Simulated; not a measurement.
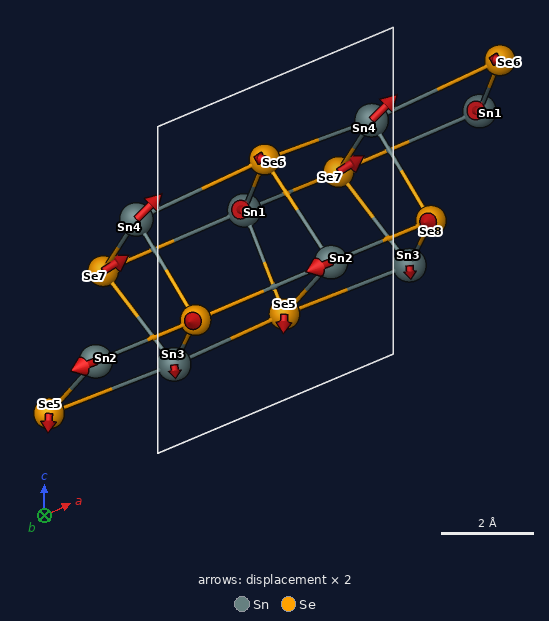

A relaxation of a crystal of SnSe (a generated structure, set up in P1) (coarse preliminary run). The starting structure is drawn; red arrows show the displacements (the part carried along by the change of the cell is left out), 2 times their true length.

The picture is a ball-and-stick view of the cell of the calculation, seen along the b axis.

Level of theory: DFT PBE, scalar-relativistic, plane waves, PAW.

Input file:
```yaml
crystal:
  lattice:
    - [6.0848147248, -0.0823777333, 0.0114013716]
    - [2.9252090131, 6.3844144836, 0.0435790924]
    - [3.0282298131, -0.0436421231, 6.5679025224]
  atoms:
    - { symbol: Sn, position: [0.3668517761, 0.7241454719, 0.6323062569] }
    - { symbol: Sn, position: [0.7362187029, 0.2400871296, 0.3614779692] }
    - { symbol: Sn, position: [0.0691882526, 0.6378664767, 0.2509500448] }
    - { symbol: Sn, position: [0.9084761919, 0.3758701144, 0.7435364168] }
    - { symbol: Se, position: [0.5375525719, 0.6391392312, 0.2626818216] }
    - { symbol: Se, position: [0.4536937732, 0.3440235032, 0.761698056] }
    - { symbol: Se, position: [0.76761607, 0.7758656007, 0.6281058759] }
    - { symbol: Se, position: [0.1604026615, 0.2630034724, 0.3592435588] }
basis:
  ecutwfc: 420
kpoints:
  mp_grid: { grid: [4, 2, 2] }
hamiltonian:
  xc: pbe
scf:
  occupations: { method: gaussian, width: 0.1 }
  lower_state_search: "off"
output:
  forces: true
  stress: true
  eigenvalues: true
relax:
  adjacent_minimum: "off"
  f_tol: 0.025
  max_steps: 60
  cell: { stress_tol: 0.25 }
```

Command:
```bash
dft run input.yaml --threads 4 --pin off --max-ram 8192MiB --backend cpu --events-out ev --progress --plain --runs-dir out
```

> What happened in the run?

After 7 accepted moves (8 points after the start) the energy has fallen by 145 meV per atom. Largest force component: 2 eV/Å at the start, 0.014 eV/Å at the end. The pressure goes from 6.70 to −0.06 GPa. At 1 point the geometry stayed and the basis and grid were re-selected for the new cell (energy shift of less than 0.05 meV per atom at most each time). The largest move relative to the cell is that of Sn4, 0.41 Å along [3 −1 2]. Largest moves by element: Sn 0.41 Å, Se 0.36 Å. Cell: a 6.085 → 6.180 Å (+1.6 %), b 7.023 → 6.864 Å (−2.3 %), c 7.233 → 6.825 Å (−5.6 %), α 79.9° → 82.7°, β 65.1° → 69.5°, γ 66.2° → 68.7°. Volume −1.5 %. Among the contacts that change: Sn4–Se6 2.813 → 3.275 Å, Sn4–Se6 (another image) 3.291 → 2.905 Å, Sn1–Se7 2.594 → 2.915 Å, Sn3–Se6 3.733 → 3.438 Å. Bond angles that change, for instance: Sn1–Se7–Sn4 84.3° → 93.3°, Se6–Sn1–Se7 100.6° → 94.2°, Se5–Sn1–Se6 95.7° → 89.8°. The space group stays P1 (No. 1).

Cost: the PBE cell relaxation behind this (8 atoms in its input) took 45 s of wall time on 4 threads of Arm Neoverse V2, with a peak memory of 0.79 GiB. The host was shared, so the time is rough. The program was a development build.
